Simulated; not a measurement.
# Molecular dynamics of CH5ClZn (part 1 of 4)

System: CH5ClZn.
Method: RKS B3LYP/def2-SVP.

It belongs to a series of runs on one base structure; here: dynamics from the highest image of the converged band. Figures and captions count atoms from 1; the log counts them from 0 in places.

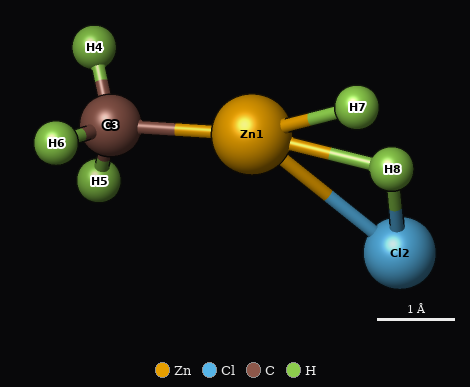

Figure 1. The input geometry (ball-and-stick view, seen at a tilt; atoms are numbered from 1 in the order of the input). Sticks mark near contacts. Bond lengths as drawn: Cl–H 1.53 Å, Cl–Zn 2.58 Å, C–H 1.10 Å, C–Zn 1.95 Å and H–Zn 1.69 to 1.89 Å.

**Input file**
```yaml
crystal:
  periodic: [false, false, false]
  atoms:
    - { symbol: Zn, position_ang: [0.814798, -0.225958, -0.218126] }
    - { symbol: Cl, position_ang: [-0.112213, 0.032034, 2.175061] }
    - { symbol: C, position_ang: [-0.082606, 0.021985, -1.931488] }
    - { symbol: H, position_ang: [-0.049088, -0.90545, -2.523634] }
    - { symbol: H, position_ang: [-1.134234, 0.297854, -1.767701] }
    - { symbol: H, position_ang: [0.405321, 0.820544, -2.511374] }
    - { symbol: H, position_ang: [2.059397, -0.570153, 0.870893] }
    - { symbol: H, position_ang: [1.263824, -0.349355, 1.618267] }
basis:
  gaussian: { orbitals: def2-SVP }
hamiltonian:
  xc: b3lyp
md:
  timestep: 0.5
  n_steps: 200
  ensemble: nve
  temperature: 100.0
  initial_velocities: maxwell_boltzmann
  seed: 9230
```

Command:
```bash
dft run input.yaml --threads 2 --pin off --max-ram 3072MiB --backend cpu --events-out ev --progress --plain --runs-dir out
```

**Output**
```
Engine: dft, aarch64-unknown-linux-gnu
Functional definition: B3LYP
  parameter a0 = 0.2
  parameter ax = 0.72
  parameter ac = 0.81
  exchange = (1 - a0 - ax)*slater_x + ax*b88_x + a0*exact_x
  correlation = (1 - ac)*vwn_rpa_c + ac*lyp_c
926 factors; integrals over basis functions are off by at most 3.3e-4 eV
mean field evaluation 1: about -62043.0091 eV, gradient 5.9e1 eV
mean field evaluation 2: about -62033.4689 eV, gradient 8.4e1 eV
mean field evaluation 4: about -62050.4833 eV, gradient 2.1e0 eV
mean field evaluation 8: about -62050.5388 eV, gradient 5.5e-2 eV
mean field evaluation 16: about -62050.5388 eV, gradient 8.5e-6 eV
mean field -62050.53880489 eV, -2280.3152417139 hartree, gradient 8.5e-6 eV, S^2 0.000000; 0 other end points of the search recorded, 0 dependent functions left out
the calculation of the forces begins
reference -62050.53904530 eV, -2280.3152505486 hartree; 29, 29 occupied and 59, 59 virtual orbitals, 926 factors
md step     0: t =     0.00 fs  T =   100.0 K  F+E_penalty+E_count = -62050.53880489 eV  E_kin = 0.077556 eV  conserved = -62050.46124889 eV  (27 SCF iters)
these checks for a lower state are left out or cut short: starts, cluster_reference, orbital_swaps, neighbouring_geometries, increment
926 factors; integrals over basis functions are off by at most 3.3e-4 eV
mean field -62050.53768391 eV, -2280.3152005186 hartree, gradient 1.2e-5 eV, S^2 0.000000; 0 other end points of the search recorded, 0 dependent functions left out
the calculation of the forces begins
reference -62050.53792435 eV, -2280.3152093548 hartree; 29, 29 occupied and 59, 59 virtual orbitals, 926 factors
md step     1: t =     0.50 fs  T =    98.6 K  F+E_penalty+E_count = -62050.53768391 eV  E_kin = 0.076442 eV  conserved = -62050.46124239 eV  (24 SCF iters)
[... from here on the SCF iterations and repeated set-up lines of each step are left out, up to the last step ...]
md step     2: t =     1.00 fs  T =    95.4 K  F+E_penalty+E_count = -62050.53517799 eV  E_kin = 0.073958 eV  conserved = -62050.46122048 eV  (23 SCF iters)
md step     3: t =     1.50 fs  T =    90.8 K  F+E_penalty+E_count = -62050.53164557 eV  E_kin = 0.070457 eV  conserved = -62050.46118894 eV  (23 SCF iters)
md step     4: t =     2.00 fs  T =    85.7 K  F+E_penalty+E_count = -62050.52759520 eV  E_kin = 0.066438 eV  conserved = -62050.46115679 eV  (23 SCF iters)
md step     5: t =     2.50 fs  T =    80.5 K  F+E_penalty+E_count = -62050.52354481 eV  E_kin = 0.062412 eV  conserved = -62050.46113286 eV  (25 SCF iters)
md step     6: t =     3.00 fs  T =    75.8 K  F+E_penalty+E_count = -62050.51988437 eV  E_kin = 0.058762 eV  conserved = -62050.46112233 eV  (24 SCF iters)
md step     7: t =     3.50 fs  T =    71.8 K  F+E_penalty+E_count = -62050.51679697 eV  E_kin = 0.055673 eV  conserved = -62050.46112436 eV  (25 SCF iters)
md step     8: t =     4.00 fs  T =    68.5 K  F+E_penalty+E_count = -62050.51427048 eV  E_kin = 0.053137 eV  conserved = -62050.46113298 eV  (24 SCF iters)
md step     9: t =     4.50 fs  T =    65.8 K  F+E_penalty+E_count = -62050.51218910 eV  E_kin = 0.051049 eV  conserved = -62050.46113995 eV  (25 SCF iters)
md step    10: t =     5.00 fs  T =    63.6 K  F+E_penalty+E_count = -62050.51045981 eV  E_kin = 0.049321 eV  conserved = -62050.46113858 eV  (25 SCF iters)
md step    11: t =     5.50 fs  T =    61.9 K  F+E_penalty+E_count = -62050.50911706 eV  E_kin = 0.047991 eV  conserved = -62050.46112617 eV  (25 SCF iters)
md step    12: t =     6.00 fs  T =    60.9 K  F+E_penalty+E_count = -62050.50836548 eV  E_kin = 0.047261 eV  conserved = -62050.46110436 eV  (25 SCF iters)
md step    13: t =     6.50 fs  T =    61.2 K  F+E_penalty+E_count = -62050.50855169 eV  E_kin = 0.047472 eV  conserved = -62050.46107933 eV  (25 SCF iters)
md step    14: t =     7.00 fs  T =    63.2 K  F+E_penalty+E_count = -62050.51007712 eV  E_kin = 0.049019 eV  conserved = -62050.46105766 eV  (25 SCF iters)
md step    15: t =     7.50 fs  T =    67.4 K  F+E_penalty+E_count = -62050.51329004 eV  E_kin = 0.052244 eV  conserved = -62050.46104564 eV  (25 SCF iters)
md step    16: t =     8.00 fs  T =    73.9 K  F+E_penalty+E_count = -62050.51838515 eV  E_kin = 0.057338 eV  conserved = -62050.46104736 eV  (24 SCF iters)
md step    17: t =     8.50 fs  T =    82.9 K  F+E_penalty+E_count = -62050.52533887 eV  E_kin = 0.064275 eV  conserved = -62050.46106356 eV  (23 SCF iters)
md step    18: t =     9.00 fs  T =    93.9 K  F+E_penalty+E_count = -62050.53389711 eV  E_kin = 0.072806 eV  conserved = -62050.46109147 eV  (25 SCF iters)
md step    19: t =     9.50 fs  T =   106.4 K  F+E_penalty+E_count = -62050.54361999 eV  E_kin = 0.082495 eV  conserved = -62050.46112512 eV  (25 SCF iters)
md step    20: t =    10.00 fs  T =   119.7 K  F+E_penalty+E_count = -62050.55397709 eV  E_kin = 0.092821 eV  conserved = -62050.46115657 eV  (25 SCF iters)
md step    21: t =    10.50 fs  T =   133.2 K  F+E_penalty+E_count = -62050.56447365 eV  E_kin = 0.103296 eV  conserved = -62050.46117787 eV  (24 SCF iters)
md step    22: t =    11.00 fs  T =   146.5 K  F+E_penalty+E_count = -62050.57477650 eV  E_kin = 0.113593 eV  conserved = -62050.46118314 eV  (28 SCF iters)
md step    23: t =    11.50 fs  T =   159.4 K  F+E_penalty+E_count = -62050.58480277 eV  E_kin = 0.123631 eV  conserved = -62050.46117144 eV  (25 SCF iters)
md step    24: t =    12.00 fs  T =   172.2 K  F+E_penalty+E_count = -62050.59473558 eV  E_kin = 0.133589 eV  conserved = -62050.46114692 eV  (24 SCF iters)
md step    25: t =    12.50 fs  T =   185.5 K  F+E_penalty+E_count = -62050.60495587 eV  E_kin = 0.143837 eV  conserved = -62050.46111850 eV  (25 SCF iters)
md step    26: t =    13.00 fs  T =   199.6 K  F+E_penalty+E_count = -62050.61590555 eV  E_kin = 0.154809 eV  conserved = -62050.46109612 eV  (24 SCF iters)
md step    27: t =    13.50 fs  T =   215.1 K  F+E_penalty+E_count = -62050.62793309 eV  E_kin = 0.166846 eV  conserved = -62050.46108738 eV  (25 SCF iters)
md step    28: t =    14.00 fs  T =   232.2 K  F+E_penalty+E_count = -62050.64118006 eV  E_kin = 0.180086 eV  conserved = -62050.46109398 eV  (25 SCF iters)
md step    29: t =    14.50 fs  T =   250.7 K  F+E_penalty+E_count = -62050.65555460 eV  E_kin = 0.194443 eV  conserved = -62050.46111189 eV  (25 SCF iters)
md step    30: t =    15.00 fs  T =   270.3 K  F+E_penalty+E_count = -62050.67079486 eV  E_kin = 0.209662 eV  conserved = -62050.46113329 eV  (25 SCF iters)
md step    31: t =    15.50 fs  T =   290.7 K  F+E_penalty+E_count = -62050.68659045 eV  E_kin = 0.225440 eV  conserved = -62050.46115004 eV  (25 SCF iters)
md step    32: t =    16.00 fs  T =   311.5 K  F+E_penalty+E_count = -62050.70271021 eV  E_kin = 0.241554 eV  conserved = -62050.46115660 eV  (31 SCF iters)
md step    33: t =    16.50 fs  T =   332.6 K  F+E_penalty+E_count = -62050.71909258 eV  E_kin = 0.257942 eV  conserved = -62050.46115028 eV  (31 SCF iters)
md step    34: t =    17.00 fs  T =   354.3 K  F+E_penalty+E_count = -62050.73588154 eV  E_kin = 0.274748 eV  conserved = -62050.46113324 eV  (31 SCF iters)
md step    35: t =    17.50 fs  T =   376.9 K  F+E_penalty+E_count = -62050.75339829 eV  E_kin = 0.292288 eV  conserved = -62050.46110996 eV  (25 SCF iters)
md step    36: t =    18.00 fs  T =   401.0 K  F+E_penalty+E_count = -62050.77206229 eV  E_kin = 0.310975 eV  conserved = -62050.46108776 eV  (25 SCF iters)
md step    37: t =    18.50 fs  T =   427.0 K  F+E_penalty+E_count = -62050.79226588 eV  E_kin = 0.331190 eV  conserved = -62050.46107588 eV  (25 SCF iters)
md step    38: t =    19.00 fs  T =   455.3 K  F+E_penalty+E_count = -62050.81422364 eV  E_kin = 0.353141 eV  conserved = -62050.46108311 eV  (26 SCF iters)
md step    39: t =    19.50 fs  T =   485.7 K  F+E_penalty+E_count = -62050.83783756 eV  E_kin = 0.376725 eV  conserved = -62050.46111305 eV  (25 SCF iters)
md step    40: t =    20.00 fs  T =   517.7 K  F+E_penalty+E_count = -62050.86264168 eV  E_kin = 0.401480 eV  conserved = -62050.46116155 eV  (25 SCF iters)
md step    41: t =    20.50 fs  T =   550.1 K  F+E_penalty+E_count = -62050.88787348 eV  E_kin = 0.426657 eV  conserved = -62050.46121616 eV  (25 SCF iters)
md step    42: t =    21.00 fs  T =   582.0 K  F+E_penalty+E_count = -62050.91267273 eV  E_kin = 0.451412 eV  conserved = -62050.46126030 eV  (25 SCF iters)
md step    43: t =    21.50 fs  T =   612.5 K  F+E_penalty+E_count = -62050.93634084 eV  E_kin = 0.475061 eV  conserved = -62050.46128026 eV  (25 SCF iters)
md step    44: t =    22.00 fs  T =   641.2 K  F+E_penalty+E_count = -62050.95855247 eV  E_kin = 0.497281 eV  conserved = -62050.46127178 eV  (28 SCF iters)
md step    45: t =    22.50 fs  T =   668.1 K  F+E_penalty+E_count = -62050.97942358 eV  E_kin = 0.518181 eV  conserved = -62050.46124209 eV  (25 SCF iters)
md step    46: t =    23.00 fs  T =   693.9 K  F+E_penalty+E_count = -62050.99940158 eV  E_kin = 0.538195 eV  conserved = -62050.46120698 eV  (25 SCF iters)
md step    47: t =    23.50 fs  T =   719.3 K  F+E_penalty+E_count = -62051.01902331 eV  E_kin = 0.557836 eV  conserved = -62050.46118717 eV  (25 SCF iters)
md step    48: t =    24.00 fs  T =   744.5 K  F+E_penalty+E_count = -62051.03862691 eV  E_kin = 0.577438 eV  conserved = -62050.46118919 eV  (25 SCF iters)
md step    49: t =    24.50 fs  T =   769.7 K  F+E_penalty+E_count = -62051.05818367 eV  E_kin = 0.596967 eV  conserved = -62050.46121628 eV  (25 SCF iters)
md step    50: t =    25.00 fs  T =   794.3 K  F+E_penalty+E_count = -62051.07728503 eV  E_kin = 0.616029 eV  conserved = -62050.46125554 eV  (23 SCF iters)
md step    51: t =    25.50 fs  T =   817.5 K  F+E_penalty+E_count = -62051.09534199 eV  E_kin = 0.634056 eV  conserved = -62050.46128648 eV  (23 SCF iters)
md step    52: t =    26.00 fs  T =   838.9 K  F+E_penalty+E_count = -62051.11189530 eV  E_kin = 0.650604 eV  conserved = -62050.46129166 eV  (24 SCF iters)
md step    53: t =    26.50 fs  T =   858.2 K  F+E_penalty+E_count = -62051.12688208 eV  E_kin = 0.665616 eV  conserved = -62050.46126617 eV  (23 SCF iters)
md step    54: t =    27.00 fs  T =   876.1 K  F+E_penalty+E_count = -62051.14070670 eV  E_kin = 0.679486 eV  conserved = -62050.46122114 eV  (23 SCF iters)
md step    55: t =    27.50 fs  T =   893.4 K  F+E_penalty+E_count = -62051.15406409 eV  E_kin = 0.692886 eV  conserved = -62050.46117821 eV  (24 SCF iters)
md step    56: t =    28.00 fs  T =   910.9 K  F+E_penalty+E_count = -62051.16761457 eV  E_kin = 0.706460 eV  conserved = -62050.46115466 eV  (24 SCF iters)
md step    57: t =    28.50 fs  T =   929.1 K  F+E_penalty+E_count = -62051.18171952 eV  E_kin = 0.720566 eV  conserved = -62050.46115377 eV  (24 SCF iters)
md step    58: t =    29.00 fs  T =   948.0 K  F+E_penalty+E_count = -62051.19639069 eV  E_kin = 0.735226 eV  conserved = -62050.46116510 eV  (24 SCF iters)
md step    59: t =    29.50 fs  T =   967.4 K  F+E_penalty+E_count = -62051.21144570 eV  E_kin = 0.750271 eV  conserved = -62050.46117460 eV  (23 SCF iters)
md step    60: t =    30.00 fs  T =   987.1 K  F+E_penalty+E_count = -62051.22671921 eV  E_kin = 0.765543 eV  conserved = -62050.46117593 eV  (25 SCF iters)
md step    61: t =    30.50 fs  T =  1007.0 K  F+E_penalty+E_count = -62051.24217090 eV  E_kin = 0.780999 eV  conserved = -62050.46117166 eV  (25 SCF iters)
md step    62: t =    31.00 fs  T =  1027.2 K  F+E_penalty+E_count = -62051.25784746 eV  E_kin = 0.796677 eV  conserved = -62050.46117022 eV  (25 SCF iters)
md step    63: t =    31.50 fs  T =  1047.7 K  F+E_penalty+E_count = -62051.27375674 eV  E_kin = 0.812578 eV  conserved = -62050.46117840 eV  (24 SCF iters)
md step    64: t =    32.00 fs  T =  1068.3 K  F+E_penalty+E_count = -62051.28976340 eV  E_kin = 0.828567 eV  conserved = -62050.46119602 eV  (24 SCF iters)
md step    65: t =    32.50 fs  T =  1088.7 K  F+E_penalty+E_count = -62051.30558728 eV  E_kin = 0.844371 eV  conserved = -62050.46121662 eV  (23 SCF iters)
md step    66: t =    33.00 fs  T =  1108.5 K  F+E_penalty+E_count = -62051.32091564 eV  E_kin = 0.859688 eV  conserved = -62050.46122775 eV  (24 SCF iters)
md step    67: t =    33.50 fs  T =  1127.4 K  F+E_penalty+E_count = -62051.33558785 eV  E_kin = 0.874368 eV  conserved = -62050.46121984 eV  (25 SCF iters)
md step    68: t =    34.00 fs  T =  1145.7 K  F+E_penalty+E_count = -62051.34974040 eV  E_kin = 0.888548 eV  conserved = -62050.46119266 eV  (27 SCF iters)
md step    69: t =    34.50 fs  T =  1163.9 K  F+E_penalty+E_count = -62051.36380352 eV  E_kin = 0.902644 eV  conserved = -62050.46115936 eV  (25 SCF iters)
md step    70: t =    35.00 fs  T =  1182.6 K  F+E_penalty+E_count = -62051.37829481 eV  E_kin = 0.917154 eV  conserved = -62050.46114070 eV  (23 SCF iters)
md step    71: t =    35.50 fs  T =  1202.2 K  F+E_penalty+E_count = -62051.39349377 eV  E_kin = 0.932340 eV  conserved = -62050.46115377 eV  (25 SCF iters)
md step    72: t =    36.00 fs  T =  1222.3 K  F+E_penalty+E_count = -62051.40919490 eV  E_kin = 0.947998 eV  conserved = -62050.46119667 eV  (24 SCF iters)
md step    73: t =    36.50 fs  T =  1242.3 K  F+E_penalty+E_count = -62051.42474098 eV  E_kin = 0.963494 eV  conserved = -62050.46124693 eV  (23 SCF iters)
md step    74: t =    37.00 fs  T =  1261.1 K  F+E_penalty+E_count = -62051.43935458 eV  E_kin = 0.978077 eV  conserved = -62050.46127739 eV  (24 SCF iters)
md step    75: t =    37.50 fs  T =  1278.2 K  F+E_penalty+E_count = -62051.45256030 eV  E_kin = 0.991289 eV  conserved = -62050.46127174 eV  (23 SCF iters)
md step    76: t =    38.00 fs  T =  1293.5 K  F+E_penalty+E_count = -62051.46443941 eV  E_kin = 1.003206 eV  conserved = -62050.46123355 eV  (24 SCF iters)
md step    77: t =    38.50 fs  T =  1308.0 K  F+E_penalty+E_count = -62051.47557537 eV  E_kin = 1.014394 eV  conserved = -62050.46118140 eV  (23 SCF iters)
md step    78: t =    39.00 fs  T =  1322.4 K  F+E_penalty+E_count = -62051.48675479 eV  E_kin = 1.025611 eV  conserved = -62050.46114339 eV  (23 SCF iters)
md step    79: t =    39.50 fs  T =  1337.7 K  F+E_penalty+E_count = -62051.49857731 eV  E_kin = 1.037443 eV  conserved = -62050.46113471 eV  (23 SCF iters)
md step    80: t =    40.00 fs  T =  1353.9 K  F+E_penalty+E_count = -62051.51119271 eV  E_kin = 1.050034 eV  conserved = -62050.46115862 eV  (23 SCF iters)
md step    81: t =    40.50 fs  T =  1370.7 K  F+E_penalty+E_count = -62051.52424720 eV  E_kin = 1.063043 eV  conserved = -62050.46120372 eV  (23 SCF iters)
md step    82: t =    41.00 fs  T =  1387.1 K  F+E_penalty+E_count = -62051.53706120 eV  E_kin = 1.075812 eV  conserved = -62050.46124966 eV  (23 SCF iters)
md step    83: t =    41.50 fs  T =  1402.4 K  F+E_penalty+E_count = -62051.54894500 eV  E_kin = 1.087667 eV  conserved = -62050.46127777 eV  (23 SCF iters)
md step    84: t =    42.00 fs  T =  1416.0 K  F+E_penalty+E_count = -62051.55948459 eV  E_kin = 1.098203 eV  conserved = -62050.46128193 eV  (23 SCF iters)
md step    85: t =    42.50 fs  T =  1427.8 K  F+E_penalty+E_count = -62051.56863195 eV  E_kin = 1.107360 eV  conserved = -62050.46127197 eV  (23 SCF iters)
md step    86: t =    43.00 fs  T =  1438.0 K  F+E_penalty+E_count = -62051.57655039 eV  E_kin = 1.115283 eV  conserved = -62050.46126705 eV  (22 SCF iters)
md step    87: t =    43.50 fs  T =  1446.8 K  F+E_penalty+E_count = -62051.58333391 eV  E_kin = 1.122056 eV  conserved = -62050.46127827 eV  (23 SCF iters)
md step    88: t =    44.00 fs  T =  1453.8 K  F+E_penalty+E_count = -62051.58883251 eV  E_kin = 1.127531 eV  conserved = -62050.46130161 eV  (23 SCF iters)
md step    89: t =    44.50 fs  T =  1458.8 K  F+E_penalty+E_count = -62051.59271035 eV  E_kin = 1.131387 eV  conserved = -62050.46132371 eV  (24 SCF iters)
md step    90: t =    45.00 fs  T =  1461.3 K  F+E_penalty+E_count = -62051.59465561 eV  E_kin = 1.133325 eV  conserved = -62050.46133057 eV  (23 SCF iters)
md step    91: t =    45.50 fs  T =  1461.2 K  F+E_penalty+E_count = -62051.59456165 eV  E_kin = 1.133236 eV  conserved = -62050.46132599 eV  (23 SCF iters)
md step    92: t =    46.00 fs  T =  1458.5 K  F+E_penalty+E_count = -62051.59250978 eV  E_kin = 1.131190 eV  conserved = -62050.46131939 eV  (27 SCF iters)
md step    93: t =    46.50 fs  T =  1453.5 K  F+E_penalty+E_count = -62051.58861300 eV  E_kin = 1.127290 eV  conserved = -62050.46132318 eV  (23 SCF iters)
md step    94: t =    47.00 fs  T =  1446.0 K  F+E_penalty+E_count = -62051.58282567 eV  E_kin = 1.121484 eV  conserved = -62050.46134207 eV  (23 SCF iters)
md step    95: t =    47.50 fs  T =  1435.7 K  F+E_penalty+E_count = -62051.57486141 eV  E_kin = 1.113489 eV  conserved = -62050.46137208 eV  (23 SCF iters)
md step    96: t =    48.00 fs  T =  1422.0 K  F+E_penalty+E_count = -62051.56426843 eV  E_kin = 1.102869 eV  conserved = -62050.46139982 eV  (23 SCF iters)
md step    97: t =    48.50 fs  T =  1404.5 K  F+E_penalty+E_count = -62051.55064716 eV  E_kin = 1.089240 eV  conserved = -62050.46140696 eV  (23 SCF iters)
md step    98: t =    49.00 fs  T =  1382.9 K  F+E_penalty+E_count = -62051.53392143 eV  E_kin = 1.072540 eV  conserved = -62050.46138181 eV  (24 SCF iters)
md step    99: t =    49.50 fs  T =  1358.0 K  F+E_penalty+E_count = -62051.51451406 eV  E_kin = 1.053186 eV  conserved = -62050.46132827 eV  (25 SCF iters)
md step   100: t =    50.00 fs  T =  1330.7 K  F+E_penalty+E_count = -62051.49329053 eV  E_kin = 1.032025 eV  conserved = -62050.46126552 eV  (23 SCF iters)
md step   101: t =    50.50 fs  T =  1302.3 K  F+E_penalty+E_count = -62051.47124721 eV  E_kin = 1.010025 eV  conserved = -62050.46122225 eV  (23 SCF iters)
md step   102: t =    51.00 fs  T =  1273.7 K  F+E_penalty+E_count = -62051.44907880 eV  E_kin = 0.987862 eV  conserved = -62050.46121652 eV  (23 SCF iters)
md step   103: t =    51.50 fs  T =  1245.1 K  F+E_penalty+E_count = -62051.42690481 eV  E_kin = 0.965662 eV  conserved = -62050.46124321 eV  (23 SCF iters)
md step   104: t =    52.00 fs  T =  1216.0 K  F+E_penalty+E_count = -62051.40434585 eV  E_kin = 0.943068 eV  conserved = -62050.46127805 eV  (22 SCF iters)
md step   105: t =    52.50 fs  T =  1185.7 K  F+E_penalty+E_count = -62051.38089520 eV  E_kin = 0.919602 eV  conserved = -62050.46129304 eV  (22 SCF iters)
md step   106: t =    53.00 fs  T =  1154.1 K  F+E_penalty+E_count = -62051.35633885 eV  E_kin = 0.895063 eV  conserved = -62050.46127536 eV  (23 SCF iters)
```

Time and hardware: the B3LYP/def2-SVP dynamics run behind this (8 atoms in its input) took 5.4 min of wall time on 2 threads of Arm Neoverse V2, with a peak memory of 0.18 GiB. The host was shared, so the time is rough. The program was a development build.
